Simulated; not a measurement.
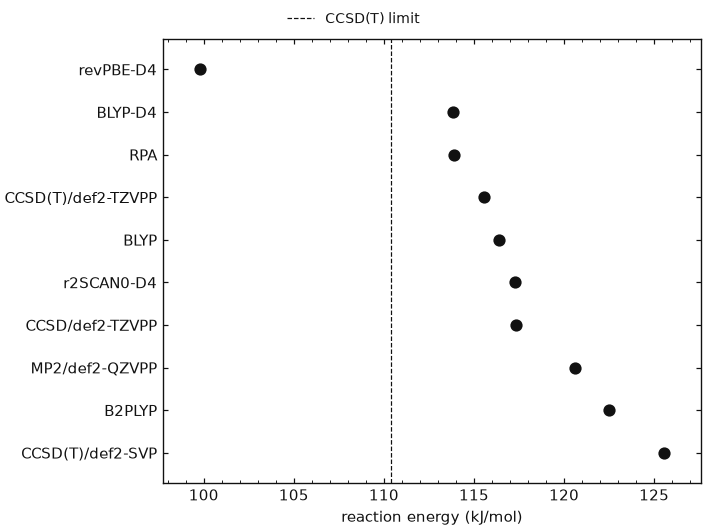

Electronic reaction energy of CH₄AlBrO ([CH3][Al]([OH])[Br]) + GaH₃ ([GaH3]) → CH₅AlBrGa ([CH3][Al]([GaH2])[Br]) + H₂O (O) (SMILES in brackets) at several levels (functionals in def2-TZVPP unless a basis is named), isolated molecules at PBE0-D4 triple-zeta geometries, minima by their frequencies, no zero-point or thermal terms. The line is frozen-core CCSD(T) at the basis limit (MP2 extrapolated from triple and quadruple zeta, plus CCSD(T) less MP2 in a smaller set). RPA and B2PLYP hold a correlation term that converges slowly with the basis, so part of the distance to the limit is basis error. No dispersion term is added to BLYP and B2PLYP. The distance of CCSD(T)/def2-TZVPP, CCSD/def2-TZVPP, MP2/def2-QZVPP and CCSD(T)/def2-SVP to the limit includes basis error. The limit lies 5.1 kJ/mol from CCSD(T)/def2-TZVPP, so the line itself is uncertain by a part of that.

**Which level comes closest to the line (CCSD(T) limit), and which misses most?**

Closest BLYP-D4 (113.8 kJ/mol) and RPA (113.9 kJ/mol), against 110.4 kJ/mol; farthest CCSD(T)/def2-SVP (125.6 kJ/mol).

**Give the values.**

```tsv
level	kJ/mol	less CCSD(T) limit
revPBE-D4	99.8	−10.6
BLYP-D4	113.8	3.4
RPA	113.9	3.5
CCSD(T)/def2-TZVPP	115.5	5.1
BLYP	116.4	6.0
r2SCAN0-D4	117.3	6.9
CCSD/def2-TZVPP	117.3	6.9
MP2/def2-QZVPP	120.6	10.2
B2PLYP	122.5	12.1
CCSD(T)/def2-SVP	125.6	15.2
CCSD(T) limit	110.4	0.0
```

Caveats: no scalar relativity up to krypton; outer-core shells are correlated without core-valence functions, which makes the correlated values less sure.
